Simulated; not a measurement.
# I(V) of Co(0001) / 4.5 Å vacuum / Co(0001), part 2 of 3

How does the current of Co(0001) / 4.5 Å vacuum / Co(0001) depend on the alignment of the two magnets?

unnamed code; plane-wave DFT, PBE, PAW files, collinear spin; density and current solved under bias between two reservoirs (Landauer), atoms on ideal sites.

So far: The starting structure; Parallel moments.

## (2) Parallel moments (continued)

Open channels of the leads at 0 V, zone mean against energy, zero at the Fermi level:

| energy (eV) | channels left up | channels_left down | channels right up | channels_right down |
| --- | --- | --- | --- | --- |
| -0.288 | 0.531 | 1.19 | 0.531 | 1.19 |
| -0.252 | 0.531 | 1.30 | 0.531 | 1.30 |
| -0.216 | 0.573 | 1.25 | 0.573 | 1.25 |
| -0.180 | 0.594 | 1.30 | 0.594 | 1.30 |
| -0.144 | 0.583 | 1.30 | 0.583 | 1.30 |
| -0.108 | 0.583 | 1.31 | 0.583 | 1.31 |
| -0.072 | 0.583 | 1.27 | 0.583 | 1.27 |
| -0.036 | 0.583 | 1.32 | 0.583 | 1.32 |
| 0.000 | 0.583 | 1.26 | 0.583 | 1.26 |
| 0.036 | 0.583 | 1.35 | 0.583 | 1.35 |
| 0.072 | 0.573 | 1.32 | 0.573 | 1.32 |
| 0.108 | 0.573 | 1.31 | 0.573 | 1.31 |
| 0.144 | 0.562 | 1.29 | 0.562 | 1.29 |
| 0.180 | 0.562 | 1.26 | 0.562 | 1.26 |
| 0.216 | 0.562 | 1.27 | 0.562 | 1.27 |
| 0.252 | 0.604 | 1.24 | 0.604 | 1.24 |
| 0.288 | 0.604 | 1.20 | 0.604 | 1.20 |

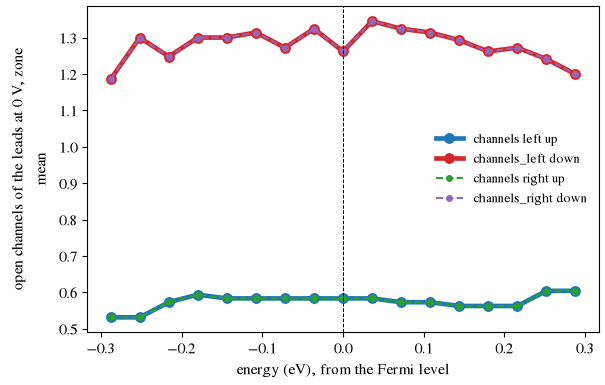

Open channels of the leads at 0 V, zone mean against energy.

Table of Hartree potential energy less that at 0 V, planar mean by z:

| z (Å) | 0.2 V (eV) | 0.5 V (eV) | 1 V (eV) |
| --- | --- | --- | --- |
| 0 | 4.0e-4 | 0.0033 | 0.0041 |
| 5 | 0.0923 | 0.232 | 0.463 |
| 10 | 0.100 | 0.252 | 0.503 |
| 15 | 0.0979 | 0.248 | 0.496 |
| 20 | 0.0907 | 0.235 | 0.472 |
| 25 | 0.0871 | 0.230 | 0.461 |
| 30 | 0.0811 | 0.209 | 0.420 |
| 35 | -0.0808 | -0.223 | -0.448 |
| 40 | -0.0885 | -0.234 | -0.472 |
| 45 | -0.0921 | -0.234 | -0.468 |
| 50 | -0.0977 | -0.244 | -0.489 |
| 55 | -0.0997 | -0.248 | -0.496 |
| 60 | -0.0651 | -0.160 | -0.326 |

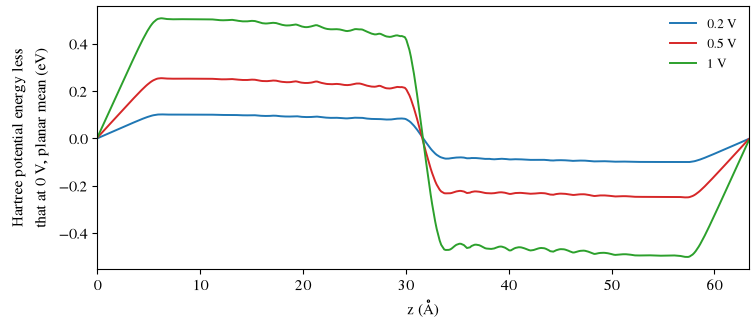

Hartree potential energy less that at 0 V, planar mean, plotted against z.

The biased cycles converged, and the potential of a lead differs from one period to the next by at most 72 meV, more than the few hundredths of an eV wanted.

By hand: at 1 V the transmission averages 0.0858 per spin between −V/2 and V/2, so I ≈ G0 T V = 7.748×10⁻⁵ S × 0.0858 × 1 V = 6.6e-6 A, against 6.6e-6 A from the program's sum.

## (3) Antiparallel moments

The upper electrode's moments are turned round and all else is kept, so that majority electrons of one side must enter minority states of the other.

input.yaml

```yaml
crystal:
  lattice:
    - [2.5054, 0.0, 0.0]
    - [-1.2527, 2.1697400466, 0.0]
    - [0.0, 0.0, 63.4823]
  atoms:
    - { symbol: Co, position: [0.3333333333, 0.6666666667, 0.1102669563], spin: 2.0 }
    - { symbol: Co, position: [0.6666666667, 0.3333333333, 0.1424751466], spin: 2.0 }
    - { symbol: Co, position: [0.3333333333, 0.6666666667, 0.1746833369], spin: 2.0 }
    - { symbol: Co, position: [0.6666666667, 0.3333333333, 0.2068915272], spin: 2.0 }
    - { symbol: Co, position: [0.3333333333, 0.6666666667, 0.2390997176], spin: 2.0 }
    - { symbol: Co, position: [0.6666666667, 0.3333333333, 0.2713079079], spin: 2.0 }
    - { symbol: Co, position: [0.3333333333, 0.6666666667, 0.3035160982], spin: 2.0 }
    - { symbol: Co, position: [0.6666666667, 0.3333333333, 0.3357242885], spin: 2.0 }
    - { symbol: Co, position: [0.3333333333, 0.6666666667, 0.3679324788], spin: 2.0 }
    - { symbol: Co, position: [0.6666666667, 0.3333333333, 0.4001406691], spin: 2.0 }
    - { symbol: Co, position: [0.3333333333, 0.6666666667, 0.4323488594], spin: 2.0 }
    - { symbol: Co, position: [0.6666666667, 0.3333333333, 0.4645570498], spin: 2.0 }
    - { symbol: Co, position: [0.6666666667, 0.3333333333, 0.5354429502], spin: -2.0 }
    - { symbol: Co, position: [0.3333333333, 0.6666666667, 0.5676511406], spin: -2.0 }
    - { symbol: Co, position: [0.6666666667, 0.3333333333, 0.5998593309], spin: -2.0 }
    - { symbol: Co, position: [0.3333333333, 0.6666666667, 0.6320675212], spin: -2.0 }
    - { symbol: Co, position: [0.6666666667, 0.3333333333, 0.6642757115], spin: -2.0 }
    - { symbol: Co, position: [0.3333333333, 0.6666666667, 0.6964839018], spin: -2.0 }
    - { symbol: Co, position: [0.6666666667, 0.3333333333, 0.7286920921], spin: -2.0 }
    - { symbol: Co, position: [0.3333333333, 0.6666666667, 0.7609002824], spin: -2.0 }
    - { symbol: Co, position: [0.6666666667, 0.3333333333, 0.7931084728], spin: -2.0 }
    - { symbol: Co, position: [0.3333333333, 0.6666666667, 0.8253166631], spin: -2.0 }
    - { symbol: Co, position: [0.6666666667, 0.3333333333, 0.8575248534], spin: -2.0 }
    - { symbol: Co, position: [0.3333333333, 0.6666666667, 0.8897330437], spin: -2.0 }
magnetization:
  spin_polarized: true
kpoints:
  mp_grid: { grid: [9, 9, 1] }
hamiltonian:
  xc: pbe
scf:
  occupations: { method: fermi_dirac, width: 0.1 }
  max_iter: 80
output:
  current_voltage:
    leads: [[5, 7], [17, 19]]
    bias: [0.2, 0.5, 1.0]
    kmesh: [24, 24]
    de: 0.036
    electrode_ends: [11, 12]
  write_potential: true
  write_density: true
  volumetric_format: npy
```

The run is started by

```
$ dft run input.yaml --threads 4 --pin off --max-ram 15360MiB --backend cpu --events-out ev --progress --plain --runs-dir out
```

Numbers of over 12 decimals in the logs are rounded to 6 here.

The log of the run:

```text
[...]
Crystal: 24 atoms, lattice volume = 345.094 Å³
Basis set: ecut = 420 eV, 6723 PW (Γ)
Bands: 274, of which v1, the nominal top of the filled ones, is band 204 counted from 1 (203 counted from 0)
Symmetry: 6 space group operations
[...]
k-points: 12 of 81 (time reversal used)
[...]
Starting moments: Σ|m| = 48 μB on 24 of 24 sites
[...]
SCF iter   1: F=—  HF=-123016.728677 eV  |F-HF|=—  |Δ(HF+E_count)|=         —  Δρ=5.49e-2 (↑5.49e-2 ↓5.49e-2)  dr2=4.96e1  dr2_m=1.42e0  M=-0.001 μB ∫|m|=44.270 μB  β_m=0.30  ethr=3.10e-3  ⟨swp⟩=6.1  Hψ=25286  notcnv=0  defer=723
[...]
SCF iter  17: F=-123024.930479 eV  HF=-123024.930479 eV  |F-HF|=9.66e-9  |Δ(HF+E_count)|=  2.76e-10  Δρ=1.14e-6 (↑1.14e-6 ↓1.14e-6)  dr2=1.20e-8  dr2_m=5.52e-10  M=-0.000 μB ∫|m|=42.692 μB  ethr=1.22e-11  ⟨swp⟩=12.0  Hψ=34146  notcnv=0
SCF 1 converged in 17 iterations: F = -123024.930479 eV  dr2 = 1.20e-8
[...]
bias +0 V, iteration  1: dr2 1.02e-1 eV, mean Fermi level 12.9945 eV
bias +0 V, iteration  2: dr2 4.09e-2 eV, mean Fermi level 12.9950 eV
bias +0 V, iteration  3: dr2 8.13e-3 eV, mean Fermi level 12.9954 eV
bias +0 V, iteration  4: dr2 2.30e-3 eV, mean Fermi level 12.9987 eV
bias +0 V, iteration  5: dr2 3.83e-4 eV, mean Fermi level 12.9956 eV
bias +0 V, iteration  6: dr2 5.28e-5 eV, mean Fermi level 12.9955 eV
bias +0 V, iteration  7: dr2 1.37e-5 eV, mean Fermi level 12.9956 eV
bias +0 V, iteration  8: dr2 1.62e-6 eV, mean Fermi level 12.9960 eV
bias +0 V, iteration  9: dr2 1.41e-6 eV, mean Fermi level 12.9960 eV
bias +0 V, iteration 10: dr2 2.12e-6 eV, mean Fermi level 12.9960 eV
bias +0 V, iteration 11: dr2 6.14e-7 eV, mean Fermi level 12.9960 eV
bias +0 V, iteration 12: dr2 8.56e-8 eV, mean Fermi level 12.9960 eV
bias +0.2 V, iteration  1: dr2 1.63e2 eV, mean Fermi level 12.9949 eV
bias +0.2 V, iteration  2: dr2 4.68e1 eV, mean Fermi level 12.9977 eV
bias +0.2 V, iteration  3: dr2 2.43e-1 eV, mean Fermi level 12.9953 eV
bias +0.2 V, iteration  4: dr2 1.53e-2 eV, mean Fermi level 12.9954 eV
bias +0.2 V, iteration  5: dr2 6.50e-2 eV, mean Fermi level 12.9993 eV
bias +0.2 V, iteration  6: dr2 3.28e-3 eV, mean Fermi level 12.9960 eV
bias +0.2 V, iteration  7: dr2 6.72e-3 eV, mean Fermi level 12.9974 eV
bias +0.2 V, iteration  8: dr2 8.12e-4 eV, mean Fermi level 12.9954 eV
bias +0.2 V, iteration  9: dr2 8.18e-4 eV, mean Fermi level 12.9967 eV
bias +0.2 V, iteration 10: dr2 5.08e-4 eV, mean Fermi level 12.9965 eV
bias +0.2 V, iteration 11: dr2 9.84e-5 eV, mean Fermi level 12.9965 eV
bias +0.2 V, iteration 12: dr2 2.21e-6 eV, mean Fermi level 12.9965 eV
bias +0.2 V, iteration 13: dr2 6.48e-7 eV, mean Fermi level 12.9965 eV
bias +0.2 V, iteration 14: dr2 9.04e-7 eV, mean Fermi level 12.9964 eV
bias +0.2 V, iteration 15: dr2 3.83e-7 eV, mean Fermi level 12.9965 eV
bias +0.2 V, iteration 16: dr2 9.12e-8 eV, mean Fermi level 12.9965 eV
bias +0.5 V, iteration  1: dr2 4.14e1 eV, mean Fermi level 12.9971 eV
bias +0.5 V, iteration  2: dr2 1.25e1 eV, mean Fermi level 12.9994 eV
bias +0.5 V, iteration  3: dr2 2.59e-1 eV, mean Fermi level 12.9981 eV
bias +0.5 V, iteration  4: dr2 1.93e-2 eV, mean Fermi level 12.9989 eV
bias +0.5 V, iteration  5: dr2 4.71e-3 eV, mean Fermi level 12.9986 eV
bias +0.5 V, iteration  6: dr2 7.31e-4 eV, mean Fermi level 12.9986 eV
bias +0.5 V, iteration  7: dr2 3.53e-4 eV, mean Fermi level 12.9989 eV
bias +0.5 V, iteration  8: dr2 9.26e-5 eV, mean Fermi level 12.9981 eV
bias +0.5 V, iteration  9: dr2 1.61e-5 eV, mean Fermi level 12.9985 eV
bias +0.5 V, iteration 10: dr2 1.75e-5 eV, mean Fermi level 12.9984 eV
bias +0.5 V, iteration 11: dr2 5.78e-6 eV, mean Fermi level 12.9984 eV
bias +0.5 V, iteration 12: dr2 3.06e-6 eV, mean Fermi level 12.9984 eV
[...]
bias +1 V, iteration  4: dr2 1.46e-2 eV, mean Fermi level 13.0033 eV
bias +1 V, iteration  5: dr2 1.90e-3 eV, mean Fermi level 13.0027 eV
bias +1 V, iteration  6: dr2 3.47e-4 eV, mean Fermi level 13.0028 eV
bias +1 V, iteration  7: dr2 1.93e-4 eV, mean Fermi level 13.0030 eV
bias +1 V, iteration  8: dr2 9.12e-5 eV, mean Fermi level 13.0025 eV
bias +1 V, iteration  9: dr2 5.18e-5 eV, mean Fermi level 13.0028 eV
bias +1 V, iteration 10: dr2 1.64e-5 eV, mean Fermi level 13.0027 eV
bias +1 V, iteration 11: dr2 3.03e-6 eV, mean Fermi level 13.0027 eV
bias +1 V, iteration 12: dr2 7.09e-7 eV, mean Fermi level 13.0027 eV
bias +1 V, iteration 13: dr2 1.12e-6 eV, mean Fermi level 13.0027 eV
bias +1 V, iteration 14: dr2 5.93e-7 eV, mean Fermi level 13.0027 eV
bias +1 V, iteration 15: dr2 4.29e-8 eV, mean Fermi level 13.0027 eV
transmission: 444 of 4392 steps passed
transmission: 879 of 4392 steps passed
[...]
transmission: 4636 of 4636 steps passed
[...]
SCF converged after 17 iterations
Magnetization: -0.0000 μB (204.0000 up, 204.0000 down)
Absolute magnetization: 42.7059 μB (∫|ρ↑−ρ↓|, with the PAW one-centre terms)
[...]
Per-site moments (μB) at R_I (Å): [(1.771592, 1.033141), (1.689595, 1.033141), (1.651802, 1.033141), (1.657137, 1.033141), (1.656422, 1.033141), (1.654474, 1.033141), (1.655192, 1.033141), (1.657032, 1.033141), (1.656062, 1.033141), (1.649993, 1.033141), (1.689485, 1.033141), (1.775148, 1.033141), (-1.775148, 1.033141), (-1.689485, 1.033141), (-1.649993, 1.033141), (-1.656062, 1.033141), (-1.657033, 1.033141), (-1.655192, 1.033141), (-1.654474, 1.033141), (-1.656422, 1.033141), (-1.657137, 1.033141), (-1.651802, 1.033141), (-1.689594, 1.033141), (-1.771592, 1.033141)]
Free energy (F): -123024.930479 eV
[...]
Internal energy: -123024.118757 eV  (E = F + TS)
E sigma→0 (E₀):  -123024.524618 eV
Entropy (-TS):   -0.811722 eV (-33.822 meV/atom)
Fermi energy:    12.992321 eV
[...]
--- Band table (eV; the first three rows and the last of 24) ---
  k-point 0 ↑: bands = [... 200 lower, 12.0981, 12.1202, 12.1202, 12.1644, 12.1644, 12.2450, 12.2450, 12.3082, ... 66 higher]
  k-point 1 ↑: bands = [... 200 lower, 12.2220, 12.2239, 12.2662, 12.2679, 12.2722, 12.3093, 12.3419, 12.4200, ... 66 higher]
  k-point 2 ↑: bands = [... 200 lower, 12.4168, 12.4259, 12.4654, 12.5255, 12.5972, 12.6780, 12.7626, 12.7758, ... 66 higher]
  k-point 11 ↓: bands = [... 200 lower, 13.3184, 13.5678, 13.7212, 13.7291, 13.7873, 13.8490, 13.8491, 13.8851, ... 66 higher]
--- Current–voltage curve ---
[...]
electrodes : end at 29.49 and 33.99 Å
  density    : 290 bands, filled at a thermal energy of 1.000e-1 eV; current at 300 K
[...]
At 0 V the conductance is 7.5717e-6 S, 1.3929e14 S/m².
```

The job ended after 29 min (4 threads of Arm Neoverse V2, shared host; peak memory 3.7 GiB; 1.8 h of CPU time).

Numbers from this step:

```yaml
free_energy: -123024.9305 eV
energy_at_zero_smearing: -123024.5246 eV
conductance_at_0_v: 1.39e14 S/m²
conductance_at_0_v_per_cell: 0.09772 G₀
current_at_0p2_v: 1.38e-6 A
voltage_drop_at_0p2_v: 0.1874 V
current_at_0p5_v: 2.96e-6 A
voltage_drop_at_0p5_v: 0.4704 V
current_at_1_v: 6.55e-6 A
voltage_drop_at_1_v: 0.9358 V
i_v_at_the_lowest_positive_bias_per_cell: 0.08919 G₀
```

Cell area 5.436 Å². Current through one cell against bias:

| bias (V) | I (μA) | current ampere up (μA) | current_ampere down (μA) |
| --- | --- | --- | --- |
| 0.000 | 0 | 0 | 0 |
| 0.200 | 1.38 | 0.634 | 0.748 |
| 0.500 | 2.96 | 1.45 | 1.50 |
| 1.000 | 6.55 | 2.96 | 3.59 |

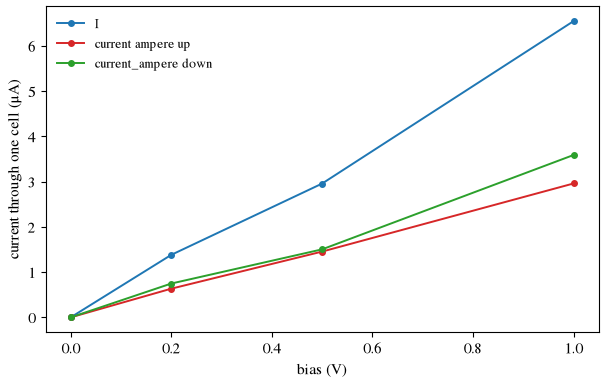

Current through one cell, plotted against bias.

Curves for up to five of the biases; the window between the two Fermi levels is ±V/2. Transmission per spin, zone mean, spin up against energy, zero at the mean Fermi level; read off at these points:

| energy (eV) | 0 V | 0.2 V | 0.5 V | 1 V |
| --- | --- | --- | --- | --- |
| -0.68 | - | - | - | 0.100 |
| -0.60 | - | - | - | 0.0714 |
| -0.47 | - | - | 0.0806 | 0.0981 |
| -0.40 | - | - | 0.0945 | 0.0764 |
| -0.32 | - | 0.0759 | 0.0990 | 0.0637 |
| -0.20 | 0.0766 | 0.0963 | 0.0929 | 0.0729 |
| -0.11 | 0.107 | 0.100 | 0.0660 | 0.0593 |
| -0.07 | 0.105 | 0.105 | 0.0693 | 0.0650 |
| 0.00 | 0.0965 | 0.0767 | 0.0705 | 0.0643 |
| 0.20 | 0.0773 | 0.0814 | 0.0718 | 0.0820 |
| 0.36 | - | 0.0764 | 0.0936 | 0.0824 |
| 0.40 | - | - | 0.0839 | 0.0865 |
| 0.60 | - | - | - | 0.105 |

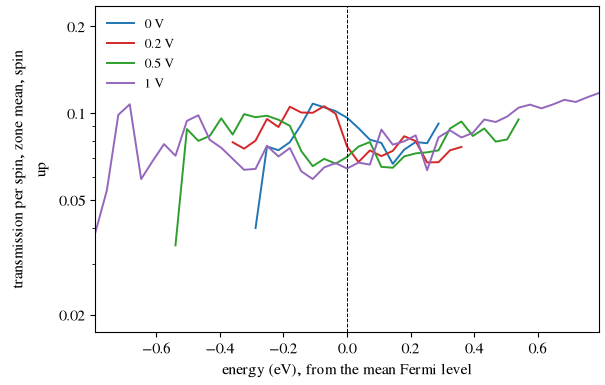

Transmission per spin, zone mean, spin up against energy.

(Part 2 of 3 ends here.)

[Logs are printed without paths, hosts, clocks, repeated set-up lines and the standing remarks that a program may print on its own settings, such as how far it seeks lower states.]

[Hosts, paths, dates, database ids (printed as entryN), source tags and the programs' standing remarks are cut or masked in the printed files.]
